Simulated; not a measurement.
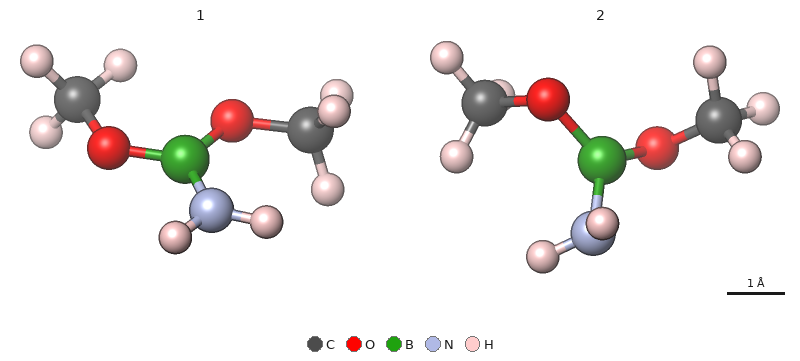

Two geometries of C$_{2}$H$_{8}$BNO$_{2}$ (coarse preliminary run), drawn at one scale. One is the start of a relaxation, the other its converged end. A ball-and-stick model, seen at a tilt.

Theory: RKS PBE-D4/def2-SVP. (force threshold 0.03 eV/Å; at most 200 steps)

> Which one is relaxed?

Structure 1 is the relaxed one. The start comes from a force field. Over 23 accepted moves (27 points after the start) the energy falls by 215.5 kJ/mol. The largest force component goes from 3.5 to 0.022 eV/Å. The line search rejected the trial steps at points 15, 20, 23, 26 of the run, counted from 0. The forces were under the threshold at step 22 (counted from 0), but the run went on from there. An H atom moves most after the best rigid fit: 2.45 Å. Largest moves by element: H 2.45 Å, O 1.13 Å, N 0.73 Å, B 0.41 Å, C 0.34 Å. Some distances before and after: B–O 1.499 → 1.379 Å, B–N 1.513 → 1.422 Å, B–O 1.451 → 1.386 Å, C–O 1.356 → 1.406 Å. Among the angles between lasting bonds that change: C–O–B 106.0° → 121.0°, B–N–H 111.0° → 124.6°, B–O–C 109.1° → 122.0°. Among other motions, groups turn about B–O by about 90°, B–O by about 85°, C–O by about 50°.

Time and hardware: a run of the calculation behind this (14 atoms in its input) needed 24 s of wall time on 8 threads of Arm Neoverse V1. The command was `dft run in.yaml --threads 8 --pin off --events-out ev --progress --plain --max-ram 18278MiB`. The host was shared, and the program was a development build.
